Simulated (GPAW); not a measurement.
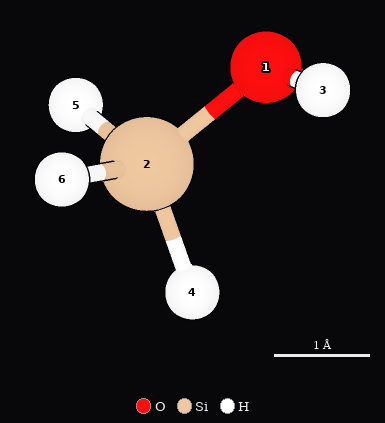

*The structure as given in the input (ball-and-stick view, seen at a tilt; atoms are numbered from 1 in the order of the input).*

Bond lengths as drawn: H–O 0.96 Å, H–Si 1.48 to 1.49 Å and O–Si 1.65 Å.

## SiH4O: atomisation calculation

- system: SiH4O, SMILES O[SiH3]
- method: PBE/real-space grid, scalar-relativistic datasets (GPAW 26.7.0)

The geometry comes from this level: PBE0-D4/def2-TZVP.

## The input (H4OSi_atomise.py)
```python
from ase import Atoms
from ase.io import read
from gpaw import FD, GPAW
from gpaw.utilities.adjust_cell import adjust_cell

atoms = read('H4OSi.sdf')
adjust_cell(atoms, 4.5, h=0.2)

gpaw_calc = GPAW(mode=FD(nn=2),
                 h=0.2,
                 xc='PBE',
                 maxiter=100,
                 symmetry='off',
                 txt='H4OSi.txt')
atoms.calc = gpaw_calc

xcs = ['PBE', 'LDA', 'MGGA_X_MS2+GGA_C_REGTPSS', 'PW91', 'M06-L', 'MGGA_X_R2SCAN+MGGA_C_R2SCAN']
e = atoms.get_potential_energy()
e_mol = {'PBE': e}
for xc in xcs:
    e_mol[xc] = e + gpaw_calc.get_xc_difference(xc)

e_atom = {}
for symbol in sorted(set(atoms.symbols)):
    atom = Atoms(symbol, cell=atoms.cell, pbc=atoms.pbc)
    atom.center()
    atom.calc = GPAW(mode=FD(nn=2),
                     h=0.2,
                     xc='PBE',
                     maxiter=150,
                     symmetry='off',
                     hund=True,
                     txt=f'{symbol}_atom.txt')
    e = atom.get_potential_energy()
    e_atom[symbol] = {'PBE': e}
    for xc in xcs:
        e_atom[symbol][xc] = e + atom.calc.get_xc_difference(xc)

atomisation = {xc: sum(e_atom[x][xc] for x in atoms.symbols) - e_mol[xc] for xc in e_mol}
for xc, de in atomisation.items():
    print(f'{xc:32} {de:9.3f} eV')
```

## File H4OSi.sdf
```

     RDKit          3D

  6  5  0  0  0  0  0  0  0  0999 V2000
    0.6367   -1.0303    0.4190 O   0  0  0  0  0  0  0  0  0  0  0  0
   -0.0357    0.3465   -0.1870 Si  0  0  0  0  0  4  0  0  0  0  0  0
    0.0691   -1.6292    0.9047 H   0  0  0  0  0  0  0  0  0  0  0  0
   -1.1283    0.0457   -1.1528 H   0  0  0  0  0  0  0  0  0  0  0  0
    1.0605    1.0649   -0.8756 H   0  0  0  0  0  0  0  0  0  0  0  0
   -0.6023    1.2024    0.8917 H   0  0  0  0  0  0  0  0  0  0  0  0
  2  1  1  0
  3  1  1  0
  4  2  1  0
  5  2  1  0
  6  2  1  0
M  END
$$$$
```

Launch command:
```bash
python H4OSi_atomise.py > H4OSi_atomise.log
```

## Output
```
PBE                                 19.662 eV
LDA                                 22.229 eV
MGGA_X_MS2+GGA_C_REGTPSS            19.663 eV
PW91                                19.770 eV
M06-L                               19.653 eV
MGGA_X_R2SCAN+MGGA_C_R2SCAN         19.853 eV
```

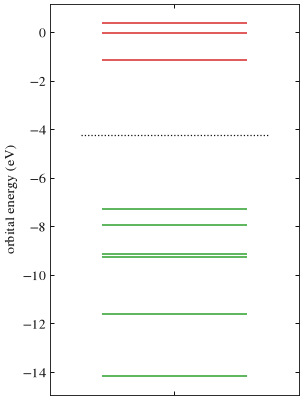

*Orbital energies near the frontier; the dotted line parts filled from empty levels, and levels within 0.02 eV of each other stand side by side.*

Highest filled −7.29 eV, lowest empty −1.15 eV, 6.14 eV apart.

## Results in brief

```json
{"quantity": "outcome", "value": "converged"}
{"quantity": "energy relative to the program's reference atoms", "value": "−28.3812 eV"}
{"quantity": "atomisation energy", "value": "19.662 eV"}
{"quantity": "HOMO", "value": "−7.29 eV"}
{"quantity": "LUMO", "value": "−1.15 eV"}
{"quantity": "dipole moment", "value": "1.27 D"}
{"quantity": "hardware", "value": "1 thread of Arm Neoverse V1, 24 GiB of memory available, shared host"}
{"quantity": "wall time", "value": "89 s"}
{"quantity": "peak memory", "value": "1.2 GiB"}
```

## Remarks

Settings chosen away from the usual ones: nn set to 2.
